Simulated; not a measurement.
# Gap against strain: (6,0) GaN nanotube

How it was computed: unnamed code, plane waves with PAW datasets, PBE, Fermi-Dirac smearing of 0.05 eV, no spin-orbit coupling. The period is scaled from its relaxed value of 5.496 Å and the atoms relax, within the symmetry of the start, at each strain ε (in %); gaps, in eV, are read on a band path.

| period (Å) | energy (eV a cell) | place of the conduction minimum (Γ = 0, Z = 1) | ε | gap |
| --- | --- | --- | --- | --- |
| 5.276 | +0.480 | 0.00 | −4 | 1.891 |
| 5.386 | +0.121 | 0.00 | −2 | 1.894 |
| 5.496 | 0.000 | 0.00 | 0 | 1.81 |
| 5.606 | +0.127 | 0.00 | 2 | 1.703 |
| 5.716 | +0.509 | 0.00 | 4 | 1.569 |

One run is withheld: period (Å) = 5.826, with ε = 6. Fit a straight line gap = a + b × ε to the 5 rows shown and predict it.

**Fit.** The means are 0 for ε and 1.773 for gap. The sum of products of deviations is −1.671 and the sum of squares in ε is 40, so b = −1.671 / 40 = −0.04177 and a = 1.773 − (−0.04177) × 0 = 1.773. The residuals' standard deviation, with 3 degrees of freedom, is σ = 0.047.

**Prediction.** gap = 1.773 + (−0.04177) × 6 = 1.523. The run gave 1.413, so the prediction less the run is +0.11. The standard error of a prediction there, σ√(1 + 1/5 + (6 − 0)²/40), is 0.069, and the miss is 1.6 times that, for a point outside the fitted range. With so few rows σ is itself uncertain.

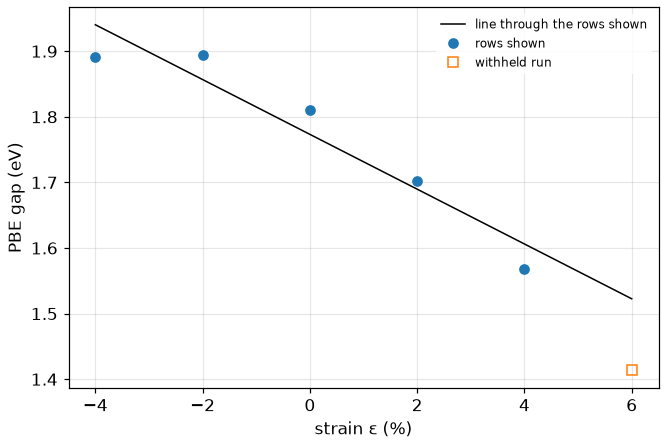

The fitted line, the rows shown and the withheld run.

The gap does not move one way: it turns somewhere between ε = -4 and 0 %, and the true extreme can lie between the rows, beyond the values shown.

Caveats: Kohn-Sham gaps of a wire among periodic images, which in a check on one flat ribbon (7 Å apart) lowered the gap by 0.2 eV and flattened the slope; the slope b × 100 is a mean deformation potential of the gap, in eV per unit strain. Between neighbouring runs it lies between −7.8 and 0.2 eV, so a bend, a kink or scatter between runs makes one line a rough account. The unstrained row comes from a denser mesh than the others, which shifts its energy a little. Series of this kind are told only where this holds: a gap at every strain (compound wires with polar facets were set aside first). 88 of 101 did.

Measured cost of this study's runs, whether or not they are used above (PBE, GaN, 24 atoms, cutoff 420 eV), all on 4 threads of Arm Neoverse V1, shared host:

| run | k-mesh | runs | wall time |
| --- | --- | --- | --- |
| cell relaxation | 1×1×15 | 1 | 2.6 min |
| SCF, bands and DOS | 1×1×15 | 1 | 5.6 min |
| relaxation of atoms and bands | 1×1×12 | 2 | 6.2 to 6.3 min each |
| relaxation of atoms and bands | 1×1×11 | 3 | 6.4 to 6.8 min each |
